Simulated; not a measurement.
# HfH3: from a guess to a relaxed structure

Aim: relax a trial structure of HfH3 and see where it ends.

Program: an electronic-structure code. Level of theory: DFT PBE, scalar-relativistic, plane waves, PAW. These are calculated values, not measurements.

## Step 1: The system as given

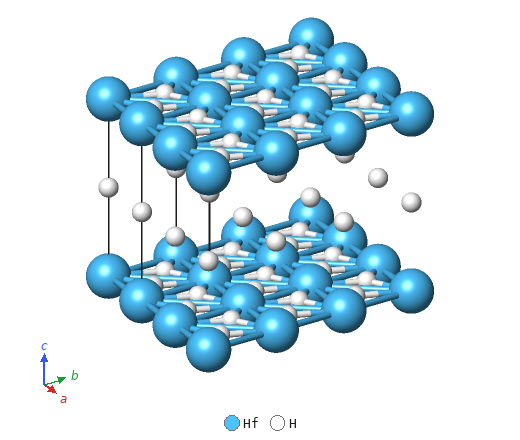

The starting structure, seen slightly off an axis (hafnium blue, hydrogen white). 3×3×1 cells are drawn. Atoms on the faces are drawn again on the opposite ones.

As a file:

```cif
data_structure
_symmetry_space_group_name_H-M 'P 1'
_symmetry_Int_Tables_number 1
_cell_length_a 3.0555
_cell_length_b 3.0555
_cell_length_c 5.4354
_cell_angle_alpha 90.000
_cell_angle_beta 90.000
_cell_angle_gamma 120.000
_cell_volume 43.95
loop_
_atom_site_label
_atom_site_type_symbol
_atom_site_fract_x
_atom_site_fract_y
_atom_site_fract_z
_atom_site_occupancy
Hf1 Hf 0.00000 0.00000 0.00000 1
H1 H 0.33333 0.66667 0.00000 1
H2 H 0.66667 0.33333 0.00000 1
H3 H 0.00000 0.00000 0.50000 1
```

Recipe of the guess: random cell by space group and Wyckoff sites (P6/mmm, No. 191). The dimensions are guesses.

## Step 2: A first look at the guess

Input file input.yaml:

```yaml
crystal:
  lattice:
    - [3.05553676, 0.0, 0.0]
    - [-1.52776838, 2.64617246, 0.0]
    - [0.0, 0.0, 5.43543837]
  atoms:
    - { symbol: Hf, position: [0.0, 0.0, 0.0] }
    - { symbol: H, position: [0.33333333, 0.66666667, 0.0] }
    - { symbol: H, position: [0.66666667, 0.33333333, 0.0] }
    - { symbol: H, position: [0.0, 0.0, 0.5] }
basis:
  ecutwfc: 420
kpoints:
  mp_grid: { grid: [6, 6, 4] }
hamiltonian:
  xc: pbe
scf:
  occupations: { method: gaussian, width: 0.1 }
  lower_state_search: "off"
output:
  forces: true
  stress: true
  eigenvalues: true
```

Launch:

```sh
dft run input.yaml --threads 1 --pin off --max-ram 2048MiB --backend cpu --events-out ev --progress --plain --runs-dir out
```

Output, cut to the lines that bear on the results:

```text
Warning: RAYON_NUM_THREADS=1 ignored (pool sized by the plan → 1); use --threads N
[...]
Pseudopotentials: kind: paw
Pseudopotential: Hf, paw, valence charge 26, recommended cutoff 420 eV (normal), Hf.paw
Pseudopotential: H, paw, valence charge 1, recommended cutoff 420 eV (normal), H.paw
Functional definition: PBE
[...]
Crystal: 4 atoms, lattice volume = 43.948 Å³
Basis set: ecut = 420 eV, 859 PW (Γ), exchange–correlation on 48×48×80 points (8 copies of the dense FFT grid, shifted against one another)
Bands: 19, of which v1, the nominal top of the filled ones, is band 15 counted from 1 (14 counted from 0)
Symmetry: 24 space group operations
Space group: P6/mmm (ITA 191), of the structure as read, at distance tolerance 3.5e-5 Å
k-points: 21 of 144
[...]
SCF iter   1: F=—  HF=-15766.428226 eV  |F-HF|=—  |Δ(HF+E_count)|=         —  Δρ=7.96e-3  dr2=2.47e-2  ethr=1.77e-3  ⟨swp⟩=5.1  Hψ=1650  notcnv=0
[...]
SCF iter   7: F=-15766.428720 eV  HF=-15766.428720 eV  |F-HF|=1.46e-7  |Δ(HF+E_count)|=   1.20e-6  Δρ=1.25e-5  dr2=7.36e-8  ethr=3.45e-10  ⟨swp⟩=4.5  Hψ=1914  notcnv=0
[...]
SCF converged after 7 iterations
Free energy (F): -15766.428720 eV
[...]
E sigma→0 (E₀):  -15766.424732 eV
Entropy (-TS):   -0.007977 eV (-1.994 meV/atom)
Fermi energy:    8.739273 eV
[...]
--- Forces (eV/Å), atoms counted from 1 ---
  atom   1  Hf    -0.00000000    -0.00000000     0.00000000
  atom   2  H      0.00000000     0.00000000     0.00000000
  atom   3  H      0.00000000    -0.00000000    -0.00000000
  atom   4  H      0.00000000    -0.00000000     0.00000000
[...]
--- Stress (GPa, compression-positive) ---
       44.021392      -0.000000      -0.000000
        0.000000      44.021392       0.000000
       -0.000000       0.000000     -26.228933
  P = ⅓ Tr σ = 20.6046 GPa (206.046 kbar)
--- Band table (eV; the first three rows and the last of 21) ---
  k-point 0: bands = ["-53.3150", "-22.0163", "-21.6962", "-21.6962", "-3.3955", "-3.2165", "-3.1674", "-3.1674", "-3.1583", "-3.1583", "-3.0946", "-2.6388", "5.2293", "8.7604", "8.7604", "9.4249", "10.1292", "12.7464", "13.4003"]
[...]
```

Wall time 1.6 s (1 thread of Arm Neoverse V1, shared host); peak memory 0.29 GiB.

The probe gives pressure 20.6 GPa, largest force 0.00 eV/Å, gap on this mesh none (metal). A cheap, loose relaxation comes first.

## Step 3: Coarse relaxation

Edit input.yaml of step 2 so:

```diff
@@ -23 +23,6 @@
   eigenvalues: true
+relax:
+  adjacent_minimum: "off"
+  f_tol: 0.04
+  max_steps: 70
+  cell: { stress_tol: 0.4 }
```

Launch:

```sh
dft run input.yaml --threads 1 --pin off --max-ram 2048MiB --backend cpu --events-out ev --progress --plain --runs-dir out
```

Output:

```text
Warning: RAYON_NUM_THREADS=1 ignored (pool sized by the plan → 1); use --threads N
Engine: dft, aarch64-unknown-linux-gnu
[... 4 set-up lines as earlier in the session ...]
  parameter kappa = 0.804
  parameter beta = 0.06672455060314922
  exchange = pbe_x(kappa = kappa, mu = beta*pi^2/3)
  correlation = pbe_c(beta = beta)
Crystal: 4 atoms, lattice volume = 43.948 Å³
Basis set: ecut = 420 eV, 859 PW (Γ), exchange–correlation on 48×48×80 points (8 copies of the dense FFT grid, shifted against one another)
Bands: 19, of which v1, the nominal top of the filled ones, is band 15 counted from 1 (14 counted from 0)
[... 2 set-up lines as earlier in the session ...]
k-points: 21 of 144
Non-local potential: Hf, projectors of the file, l = 0: 3, l = 1: 2, l = 2: 2, l = 3: 3
Non-local potential: H, projectors of the file, l = 0: 2, l = 1: 1
PAW form: soft (Blöchl's): semilocal exchange-correlation on the pseudo side does not see the compensation charge
PAW one-centre angular grid: Hf, 590 points (default); XC on 64 Gauss nodes
PAW one-centre angular grid: H, 110 points (default); XC on 64 Gauss nodes
Initial density: superposition of atomic densities (neutral atoms: chi_scale 0, normalization atom), corrected by the library's trained network
Initial wavefunctions: pseudopotential atomic-orbital guess
Functional: x = pbe(κ = 0.804, μ = 0.2195149727645171), c = pbe(β = 0.06672455060314922)
SCF iter   1: F=—  HF=-15766.428266 eV  |F-HF|=—  |Δ(HF+E_count)|=         —  Δρ=7.97e-3  dr2=2.47e-2  ethr=1.77e-3  ⟨swp⟩=5.1  Hψ=1662  notcnv=0
preconditioner: auto → LDOS  [insulator: Δε(μ)=0.217 eV  Ē_g=13.385 eV  σ=0.100 eV  W_gap=0.53  n_scr=10 (ndim 8)  ℏωp=25.7 eV  f_vac=0.102  D(μ)=1.37/eV (n_scr^D=10)  ε∞_Penn≈4.7  β→1.0]
SCF iter   2: F=—  HF=-15766.430174 eV  |F-HF|=—  |Δ(HF+E_count)|=   1.91e-3  Δρ=3.43e-3  dr2=8.26e-3  ethr=8.51e-5  ⟨swp⟩=2.0  Hψ=937  notcnv=0  defer=3
SCF iter   3: F=—  HF=-15766.429071 eV  |F-HF|=—  |Δ(HF+E_count)|=   1.10e-3  Δρ=1.19e-3  dr2=3.40e-4  ethr=2.85e-5  ⟨swp⟩=2.3  Hψ=719  notcnv=0  defer=3
SCF iter   4: F=—  HF=-15766.428835 eV  |F-HF|=—  |Δ(HF+E_count)|=   2.36e-4  Δρ=6.42e-4  dr2=2.10e-4  ethr=1.17e-6  ⟨swp⟩=2.5  Hψ=745  notcnv=0  defer=3
SCF iter   5: F=—  HF=-15766.428761 eV  |F-HF|=—  |Δ(HF+E_count)|=   7.41e-5  Δρ=3.22e-4  dr2=6.17e-5  ethr=7.24e-7  ⟨swp⟩=2.0  Hψ=542  notcnv=0  defer=3
SCF iter   6: F=—  HF=-15766.428722 eV  |F-HF|=—  |Δ(HF+E_count)|=   3.91e-5  Δρ=8.12e-5  dr2=4.16e-6  ethr=2.13e-7  ⟨swp⟩=2.1  Hψ=687  notcnv=0  defer=3
SCF iter   7: F=-15766.428720 eV  HF=-15766.428720 eV  |F-HF|=1.37e-7  |Δ(HF+E_count)|=   1.18e-6  Δρ=1.18e-5  dr2=6.83e-8  ethr=3.45e-10  ⟨swp⟩=4.5  Hψ=1921  notcnv=0
SCF 1 converged in 7 iterations: F = -15766.428720 eV  dr2 = 6.83e-8
relax step   1: F+E_penalty+E_count = -15766.42872022 eV  Δ(F+E_penalty+E_count) = +0.000e0 eV  max|allowed force component| = 1.156e-18 eV/Å  Δτ_max = 0.0000 Å  P = +20.605 GPa  Ω = 43.948 Å³  (7 SCF iters, dr2 threshold 1.00e-7 eV, accepted)
Crystal: 4 atoms, lattice volume = 46.465 Å³
Basis set: ecut = 420 eV, 917 PW (Γ), exchange–correlation on 48×48×80 points (8 copies of the dense FFT grid, shifted against one another)
Initial density: handed on by an earlier stage of this run
Initial wavefunctions: those handed on with the density
iter 1 solved again at ethr=9.22e-4 eV; its pass at ethr=3.10e-3 eV (dr2=2.67e-1 eV) is discarded
SCF iter   1: F=—  HF=-15767.660918 eV  |F-HF|=—  |Δ(HF+E_count)|=         —  Δρ=1.73e-2  dr2=2.68e-1  ethr=9.22e-4  ⟨swp⟩=1.0  Hψ=2856  notcnv=0
preconditioner: auto → LDOS  [insulator: Δε(μ)=0.229 eV  Ē_g=13.221 eV  σ=0.100 eV  W_gap=0.86  n_scr=10 (ndim 8)  ℏωp=25.0 eV  f_vac=0.120  D(μ)=0.79/eV (n_scr^D=2)  ε∞_Penn≈4.6  β→1.0]
SCF iter   2: F=—  HF=-15767.584909 eV  |F-HF|=—  |Δ(HF+E_count)|=   7.60e-2  Δρ=8.70e-3  dr2=5.67e-2  ethr=9.22e-4  ⟨swp⟩=2.8  Hψ=666  notcnv=0
SCF iter   3: F=—  HF=-15767.575814 eV  |F-HF|=—  |Δ(HF+E_count)|=   9.09e-3  Δρ=2.25e-3  dr2=6.66e-3  ethr=1.95e-4  ⟨swp⟩=2.1  Hψ=854  notcnv=0  defer=3
SCF iter   4: F=—  HF=-15767.574238 eV  |F-HF|=—  |Δ(HF+E_count)|=   1.58e-3  Δρ=9.97e-4  dr2=1.28e-3  ethr=2.30e-5  ⟨swp⟩=2.0  Hψ=542  notcnv=0  defer=3
SCF iter   5: F=—  HF=-15767.574161 eV  |F-HF|=—  |Δ(HF+E_count)|=   7.70e-5  Δρ=5.18e-4  dr2=2.48e-4  ethr=4.43e-6  ⟨swp⟩=2.0  Hψ=449  notcnv=0  defer=3
SCF iter   6: F=—  HF=-15767.574124 eV  |F-HF|=—  |Δ(HF+E_count)|=   3.70e-5  Δρ=2.19e-4  dr2=4.60e-5  ethr=8.56e-7  ⟨swp⟩=2.2  Hψ=584  notcnv=0  defer=3
SCF iter   7: F=-15767.574120 eV  HF=-15767.574120 eV  |F-HF|=1.44e-8  |Δ(HF+E_count)|=   4.11e-6  Δρ=2.90e-5  dr2=3.33e-7  ethr=1.38e-9  ⟨swp⟩=7.3  Hψ=2556  notcnv=0
SCF 2 converged in 7 iterations: F = -15767.574120 eV  dr2 = 3.33e-7
relax step   2: F+E_penalty+E_count = -15767.57411971 eV  Δ(F+E_penalty+E_count) = -1.145e0 eV  max|allowed force component| = 2.313e-18 eV/Å  Δτ_max = 0.0000 Å  P = +5.598 GPa  Ω = 46.465 Å³  energy of the carried Pulay correction = -1.954e-3 eV  (7 SCF iters, dr2 threshold 4.00e-7 eV, accepted)
Crystal: 4 atoms, lattice volume = 46.050 Å³
Basis set: ecut = 420 eV, 929 PW (Γ), exchange–correlation on 48×48×80 points (8 copies of the dense FFT grid, shifted against one another)
iter 1 solved again at ethr=1.37e-4 eV; its pass at ethr=3.10e-3 eV (dr2=3.97e-2 eV) is discarded
SCF iter   1: F=—  HF=-15768.193043 eV  |F-HF|=—  |Δ(HF+E_count)|=         —  Δρ=7.96e-3  dr2=4.00e-2  ethr=1.37e-4  ⟨swp⟩=1.6  Hψ=2891  notcnv=0
preconditioner: auto → LDOS  [insulator: Δε(μ)=0.142 eV  Ē_g=13.199 eV  σ=0.100 eV  W_gap=0.69  n_scr=8 (ndim 8)  ℏωp=25.1 eV  f_vac=0.106  D(μ)=1.33/eV (n_scr^D=8)  ε∞_Penn≈4.6  β→1.0]
SCF iter   2: F=—  HF=-15768.183385 eV  |F-HF|=—  |Δ(HF+E_count)|=   9.66e-3  Δρ=3.09e-3  dr2=5.68e-3  ethr=1.37e-4  ⟨swp⟩=2.0  Hψ=558  notcnv=0
SCF iter   3: F=—  HF=-15768.182355 eV  |F-HF|=—  |Δ(HF+E_count)|=   1.03e-3  Δρ=4.50e-4  dr2=1.46e-4  ethr=1.96e-5  ⟨swp⟩=1.8  Hψ=679  notcnv=0
SCF iter   4: F=—  HF=-15768.182338 eV  |F-HF|=—  |Δ(HF+E_count)|=   1.70e-5  Δρ=9.64e-5  dr2=3.61e-6  ethr=5.02e-7  ⟨swp⟩=2.1  Hψ=637  notcnv=0
SCF iter   5: F=—  HF=-15768.182340 eV  |F-HF|=—  |Δ(HF+E_count)|=   2.02e-6  Δρ=3.02e-5  dr2=7.50e-7  ethr=1.38e-9  ⟨swp⟩=8.9  Hψ=2489  notcnv=0
SCF iter   6: F=-15768.182340 eV  HF=-15768.182340 eV  |F-HF|=3.77e-7  |Δ(HF+E_count)|=   1.83e-7  Δρ=1.71e-5  dr2=2.56e-7  ethr=1.38e-9  ⟨swp⟩=5.6  Hψ=1769  notcnv=0
SCF 3 converged in 6 iterations: F = -15768.182340 eV  dr2 = 2.56e-7
relax step   3: F+E_penalty+E_count = -15768.18233967 eV  Δ(F+E_penalty+E_count) = -6.082e-1 eV  max|allowed force component| = 5.782e-19 eV/Å  Δτ_max = 0.0000 Å  P = +0.809 GPa  Ω = 46.050 Å³  energy of the carried Pulay correction = -1.182e-3 eV  (6 SCF iters, dr2 threshold 4.00e-7 eV, accepted)
[... 11 lines left out ...]
relax step   4: F+E_penalty+E_count = -15768.66515980 eV  Δ(F+E_penalty+E_count) = -4.828e-1 eV  max|allowed force component| = 1.446e-18 eV/Å  Δτ_max = 0.0000 Å  P = -1.546 GPa  Ω = 44.885 Å³  energy of the carried Pulay correction = +2.639e-4 eV  (6 SCF iters, dr2 threshold 4.00e-7 eV, accepted)
[... 11 lines left out ...]
relax step   5: F+E_penalty+E_count = -15769.06765207 eV  Δ(F+E_penalty+E_count) = -4.025e-1 eV  max|allowed force component| = 3.469e-18 eV/Å  Δτ_max = 0.0000 Å  P = -2.413 GPa  Ω = 43.324 Å³  energy of the carried Pulay correction = +2.095e-3 eV  (6 SCF iters, dr2 threshold 4.00e-7 eV, accepted)
[... 12 lines left out ...]
relax step   6: F+E_penalty+E_count = -15769.40661825 eV  Δ(F+E_penalty+E_count) = -3.390e-1 eV  max|allowed force component| = 1.735e-18 eV/Å  Δτ_max = 0.0000 Å  P = -2.027 GPa  Ω = 41.491 Å³  energy of the carried Pulay correction = +4.250e-3 eV  (7 SCF iters, dr2 threshold 4.00e-7 eV, accepted)
[... 12 lines left out ...]
relax step   7: F+E_penalty+E_count = -15769.61025366 eV  Δ(F+E_penalty+E_count) = -2.036e-1 eV  max|allowed force component| = 5.060e-19 eV/Å  Δτ_max = 0.0000 Å  P = -0.627 GPa  Ω = 39.748 Å³  energy of the carried Pulay correction = +6.405e-3 eV  (7 SCF iters, dr2 threshold 4.00e-7 eV, accepted)
[... 9 lines left out ...]
relax step   8: F+E_penalty+E_count = -15769.62169695 eV  Δ(F+E_penalty+E_count) = -1.144e-2 eV  max|allowed force component| = 2.891e-19 eV/Å  Δτ_max = 0.0000 Å  P = -0.098 GPa  Ω = 39.354 Å³  energy of the carried Pulay correction = +6.917e-3 eV  (5 SCF iters, dr2 threshold 4.00e-7 eV, accepted)
Basis set: ecut = 420 eV, 781 PW (Γ), exchange–correlation on 48×48×54 points (8 copies of the dense FFT grid, shifted against one another)
Initial wavefunctions: pseudopotential atomic-orbital guess (no wavefunctions were taken with the density)
iter 1 solved again at ethr=2.98e-7 eV; its pass at ethr=3.10e-3 eV (dr2=8.65e-5 eV) is discarded
SCF iter   1: F=—  HF=-15769.632795 eV  |F-HF|=—  |Δ(HF+E_count)|=         —  Δρ=1.13e-3  dr2=6.12e-5  ethr=2.98e-7  ⟨swp⟩=3.0  Hψ=2544  notcnv=0
preconditioner: auto → LDOS  [metal: Δε(μ)=0.058 eV  Ē_g=13.471 eV  σ=0.100 eV  W_gap=0.32  n_scr=8 (ndim 8)  ℏωp=27.1 eV  f_vac=0.034  D(μ)=1.38/eV (n_scr^D=8)  β→1.0]
SCF iter   2: F=—  HF=-15769.634181 eV  |F-HF|=—  |Δ(HF+E_count)|=   1.39e-3  Δρ=2.79e-4  dr2=2.52e-5  ethr=2.11e-7  ⟨swp⟩=2.1  Hψ=714  notcnv=0
SCF iter   3: F=—  HF=-15769.634110 eV  |F-HF|=—  |Δ(HF+E_count)|=   7.11e-5  Δρ=1.45e-4  dr2=1.95e-6  ethr=8.69e-8  ⟨swp⟩=2.1  Hψ=717  notcnv=0
SCF iter   4: F=—  HF=-15769.634137 eV  |F-HF|=—  |Δ(HF+E_count)|=   2.72e-5  Δρ=2.96e-5  dr2=7.92e-8  ethr=6.72e-9  ⟨swp⟩=2.0  Hψ=711  notcnv=0
SCF iter   5: F=—  HF=-15769.634137 eV  |F-HF|=—  |Δ(HF+E_count)|=   6.78e-7  Δρ=3.84e-6  dr2=3.71e-9  ethr=2.73e-10  ⟨swp⟩=2.0  Hψ=624  notcnv=0
SCF iter   6: F=-15769.634137 eV  HF=-15769.634137 eV  |F-HF|=5.46e-12  |Δ(HF+E_count)|=   5.24e-9  Δρ=4.16e-7  dr2=6.92e-11  ethr=8.83e-12  ⟨swp⟩=4.0  Hψ=1352  notcnv=0
SCF 9 converged in 6 iterations: F = -15769.634137 eV  dr2 = 6.92e-11
relax step   9: F+E_penalty+E_count = -15769.63413737 eV  Δ(F+E_penalty+E_count) = -1.244e-2 eV  max|allowed force component| = 5.782e-19 eV/Å  Δτ_max = 0.0000 Å  P = +0.186 GPa  Ω = 39.354 Å³  stress off target by 3.75e-1 GPa  SCF on the basis re-selected at this cell (its energy is not comparable with the rows above)  (6 SCF iters)
basis re-selected at this cell: Δ(F+E_penalty+E_count) = -1.244e-2 eV, ΔP = +0.284 GPa vs the last step (what re-selecting the basis moved, of the pressure what is left beyond the Pulay correction that the steps carried, after the strain that the cell walked since its last selection, with what the two solves' SCF thresholds leave and, on support functions, any second-order correction that the steps lacked; it is no measure of the basis error at this ecutwfc). The dense FFT grid was sized anew with the basis: this SCF ran on 24×24×27 points, the steps before it on 24×24×40, so part of this shift can come from that change (see relax.cell in the input reference). This SCF's stress stands 3.75e-1 GPa from its target on what of the cell is left free (relax.cell.stress_tol is 4.00e-1 GPa) and its largest allowed force component is 5.78e-19 eV/Å (relax.f_tol is 4.00e-2 eV/Å): within both
SCF converged after 6 iterations
Free energy (F): -15769.634137 eV
Harris-Foulkes:  -15769.634137 eV  (|F-HF|=5.46e-12)
Internal energy: -15769.627176 eV  (E = F + TS)
E sigma→0 (E₀):  -15769.630656 eV
Entropy (-TS):   -0.006962 eV (-1.740 meV/atom)
Fermi energy:    11.364962 eV
--- Per-component energies (eV) ---
  E_band       = -197.129075
  E_kinetic    = 463.342654
  E_local      = -6601.040786  (includes V_loc(G=0)·N_el)
  E_nonlocal   = -1239.929515
  E_hartree    = 3028.832698
  E_xc         = -326.555790
  E_vxc        = -300.558652  (∫ρ·V_xc dr)
  E_paw        = -6928.204185  (= ΣΔE_a)
  E_vpaw       = 1423.395000  (= ΣTr[D̂ρ^β])
  E_aug_tail   = -0.003809  (compensation charges beyond the density's cutoff)
  E_ewald      = -4166.068443
  E_smearing   = -0.006962  (= −TS)
  E_closure    = -0.000000  (closes the sum)
  Σ components = -15769.634137   (vs F -15769.634137, Δ=0.00e0)
--- Forces (eV/Å), atoms counted from 1 ---
  atom   1  Hf     0.00000000    -0.00000000     0.00000000
  atom   2  H      0.00000000    -0.00000000     0.00000000
  atom   3  H      0.00000000     0.00000000    -0.00000000
  atom   4  H     -0.00000000     0.00000000     0.00000000
  max |Σ_I F_I| component: 3.86e-31 eV/Å
--- Stress (GPa, compression-positive) ---
        0.374995       0.000000       0.000000
        0.000000       0.374995       0.000000
        0.000000       0.000000      -0.190794
  P = ⅓ Tr σ = 0.1864 GPa (1.864 kbar)
--- Band table (eV; the first three rows and the last of 21) ---
  k-point 0: bands = ["-51.4480", "-20.0320", "-20.0062", "-20.0062", "-1.4686", "-1.3912", "-1.3912", "-1.3910", "-1.3796", "-1.3796", "-1.3725", "1.2568", "5.4422", "11.2764", "11.2764", "11.2869", "14.6684", "14.6684", "16.2617"]
  k-point 1: bands = ["-51.4471", "-20.0819", "-20.0043", "-20.0043", "-1.4683", "-1.4050", "-1.3918", "-1.3918", "-1.3772", "-1.3772", "-1.3725", "1.5299", "6.1098", "11.3456", "11.3456", "11.3467", "14.2025", "14.2025", "14.6260"]
  k-point 2: bands = ["-51.4462", "-20.1313", "-20.0024", "-20.0024", "-1.4681", "-1.4172", "-1.3924", "-1.3924", "-1.3748", "-1.3748", "-1.3725", "1.7956", "6.9870", "11.4090", "11.4170", "11.4170", "13.7430", "13.8111", "13.8111"]
  k-point 20: bands = ["-51.4292", "-20.2384", "-20.2384", "-20.0890", "-1.4105", "-1.4058", "-1.3956", "-1.3956", "-1.3937", "-1.3878", "-1.3878", "5.9396", "5.9396", "8.9716", "10.6289", "10.6289", "13.9354", "14.6801", "17.6219"]
--- Relaxed structure (8 steps of the walk, 8 accepted, 1 SCFs on fresh bases) ---
  F+E_penalty+E_count = -15769.63413737 eV   max|allowed force component| = 5.782e-19 eV/Å   (the final SCF, on the basis selected at the relaxed cell)
  cell:  # Å, volume = 39.3544 Å³
    - [3.4445421133291525, -3.390703655531024e-33, -1.667559174851323e-34]
    - [-1.7222710566645762, 2.9830609745483834, -8.2284699842143e-18]
    - [-9.887968223945901e-35, -1.690189970058749e-17, 3.8300112067920207]
  atoms:
    - { symbol: Hf, position: [5.272273028700752e-35, 8.546877298159209e-35, 1.7301189281221794e-38] }
    - { symbol: H, position: [0.3333333333333333, 0.6666666666666666, 1.925929944387236e-34] }
    - { symbol: H, position: [0.6666666666666666, 0.3333333333333333, -1.925929944387236e-34] }
    - { symbol: H, position: [0.0, 0.0, 0.49999999999999994] }
```

Wall time 15 s (1 thread of Arm Neoverse V1, shared host); peak memory 0.31 GiB.

Relaxation path:

| step | energy from step 1 (eV/cell) | largest force component (eV/Å) | pressure (GPa) | volume (Å³) |
| --- | --- | --- | --- | --- |
| 1 | 0.0000 | 0.0000 | 20.60 | 43.95 |
| 2 | -1.1454 | 0.0000 | 5.60 | 46.47 |
| 3 | -1.7536 | 0.0000 | 0.81 | 46.05 |
| 4 | -2.2364 | 0.0000 | -1.55 | 44.88 |
| 5 | -2.6389 | 0.0000 | -2.41 | 43.32 |
| 6 | -2.9779 | 0.0000 | -2.03 | 41.49 |
| 7 | -3.1815 | 0.0000 | -0.63 | 39.75 |
| 8 | -3.1930 | 0.0000 | -0.10 | 39.35 |
| 9 | -3.2054 | 0.0000 | 0.19 | 39.35 |

Step 1 is the start. Step 9 repeats the geometry before it on a plane-wave basis chosen anew for that cell, so its energy need not be comparable with the rows above.

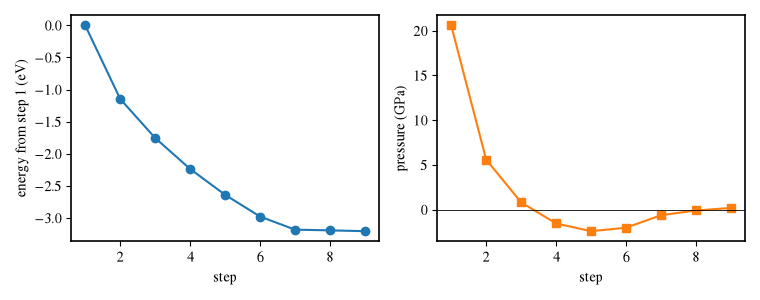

Energy and pressure along the relaxation.

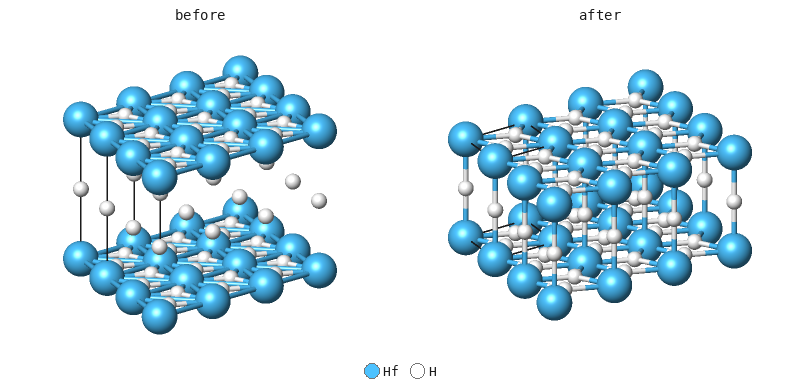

The structure before (left) and after (right) the relaxation, drawn at the same scale.

|  | before | after | change |
| --- | --- | --- | --- |
| a (Å) | 3.056 | 3.445 | +12.7 % |
| b (Å) | 3.056 | 3.445 | +12.7 % |
| c (Å) | 5.435 | 3.830 | -29.5 % |
| volume (Å³/atom) | 10.99 | 9.84 | -10.5 % |
| shortest distance (Å) | 1.764 | 1.915 | +8.6 % |
| space group (0.01 Å) | P6/mmm | P6/mmm | same |

The run keeps the 24 symmetry operations of the start, so it could not have lowered the symmetry.

(Continued in part 2 of 2.)
